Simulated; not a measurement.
Zr6GeRu

```yaml
crystal:
  lattice:
    - [6.06853, 0.00000, 0.00000]
    - [-3.03426, 5.25550, 0.00000]
    - [0.00000, 0.00000, 5.11584]
  atoms:
    - { symbol: Zr, position: [0.99114, 0.49557, 0.50000] }
    - { symbol: Zr, position: [0.50443, 0.49557, 0.50000] }
    - { symbol: Zr, position: [0.50443, 0.00886, 0.50000] }
    - { symbol: Zr, position: [0.67831, 0.83916, 0.00000] }
    - { symbol: Zr, position: [0.16084, 0.83916, 0.00000] }
    - { symbol: Zr, position: [0.16084, 0.32169, 0.00000] }
    - { symbol: Ge, position: [0.66667, 0.33333, 0.00000] }
    - { symbol: Ru, position: [0.00000, 0.00000, 0.50000] }
```

Space group P-6m2; a cell that goes back to a database of computed crystals (as listed there, or changed since), not necessarily the ambient phase; a generated structure, not necessarily the stable one; computed without spin polarisation.

Computed with an electronic-structure code, DFT PBE, scalar-relativistic, plane waves, PAW.

Q: What will maps of the valence pseudo-density and electron localisation function show?

A: Zr–Zr (2.93 Å): ρ at the midpoint is about 0.24 e/Å³; the ELF is about 0.20 at the midpoint: no shared electron pair shows on this line.
Zr–Ru (3.03 Å): the density is about 0.24 e/Å³ at the midpoint; the ELF is about 0.30 at the midpoint (no localised pair shows between them).
Zr–Ge (3.03 Å): the density is about 0.18 e/Å³ at the midpoint; the ELF peaks at about 0.55 in the valence shell of Ge, 1.3 Å from its nucleus, and is about 0.25 at the midpoint (no shared electron pair shows on this line).
The ELF has a maximum of about 0.70 in the space between the atoms, 2.2 Å from six Zr atoms, on no atom or two-centre bond.

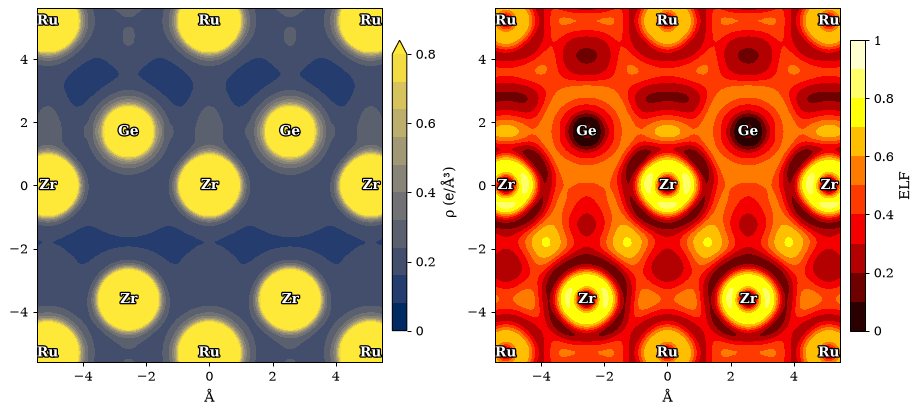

Computed valence pseudo-density and electron localisation function on the (110) plane of the conventional cell, in this order. 

In a PAW calculation such maps are meaningful between the atoms, not at the nuclei.

Timing: the PBE cell relaxation behind this (8 atoms in its input) took 2.7 min on one thread of Intel Xeon at 2.7 GHz, with a peak memory of 0.59 GiB. Command: `dft run input.yaml --threads 1 --pin off --max-ram 2560MiB --backend cpu --events-out ev --progress --plain --runs-dir out`. The host was shared with other jobs. The program was a development build.
